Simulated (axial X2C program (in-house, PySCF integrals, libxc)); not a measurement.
# Relativistic diatomic calculation for NiC⁻

NiC⁻, single determinant with Ω = 3/2 (not the lowest found). The distance is the PBE0 minimum at charge −1. Level asked for: expectation values, HF and Kohn-Sham, two-component X2C with atomic mean-field Coulomb and Gaunt terms, Ni dyall-acv3z, C dyall-av3z (cores contracted) (axial X2C program (in-house, PySCF integrals, libxc)).

### Input
```
{"zs": [28, 6], "q": -1, "bas": ["dyall-acv3z", "dyall-av3z"], "r0": 1.68, "levels": ["PBE0", "HF", "r2SCAN", "BP86", "BHandHLYP"], "nst": 3}
```

The line is the task of a batch: nuclear charges, charge, bases, the levels to run, a first guess of the distance and further settings. This report covers the levels named above. The log is that of the reference distance, started from orbitals converged before.

The run was one of a batch that the task file lists, launched with:
```bash
python <driver script> task.json out
```

### Log
```
two-component X2C + atomic mean field  PBE0
basis functions 179  fitting functions 949  grid points 5074
iter        total energy     max residual
   1      -1557.915473684     6.32e-06
   2      -1557.915473688     8.75e-06
   3      -1557.915473689     7.07e-06
converged
one-electron -2283.08142609  Coulomb 737.35944568  exact exchange -16.83025760  xc functional -52.19412182  nuclear repulsion 57.28206922  atomic mean-field constant -0.45118309
```

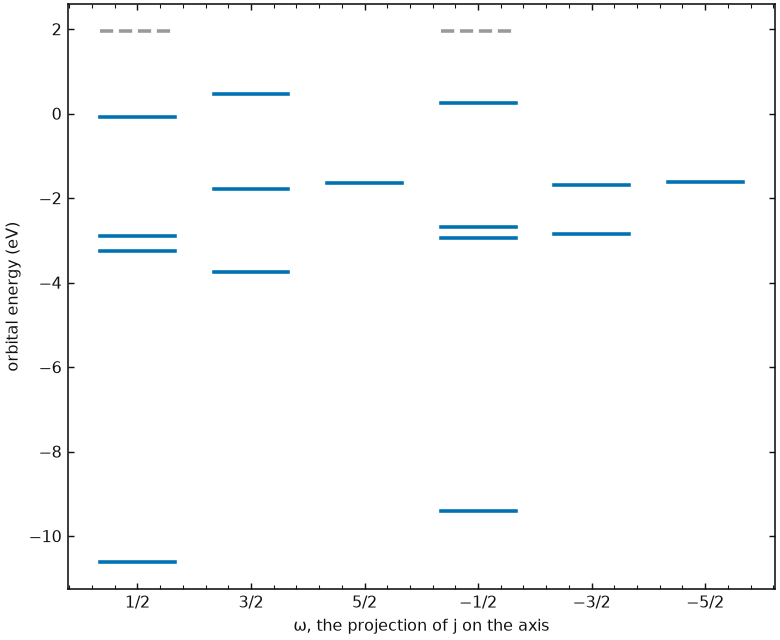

*Orbital energies (PBE0) near the frontier at 1.55 Å, filled (solid) and empty (dashed).*

The highest filled spinor (3/2; 51 % C p, 25 % Ni d) lies at 0.47 eV, the lowest empty one (−1/2; 94 % Ni p, 4 % Ni s) at 1.94 eV. A filled level above zero is held only by the finite basis .

### What the run reported

| quantity | value |
| --- | --- |
| outcome | HF not converged |
| hardware | 1 thread of Arm Neoverse V1, 24 GiB of memory available, shared host |
| wall time | 6.6 s |
| peak memory | 0.32 GiB |

### Diagnosis

The SCF did not converge for HF; the log shown is that of a level that did.
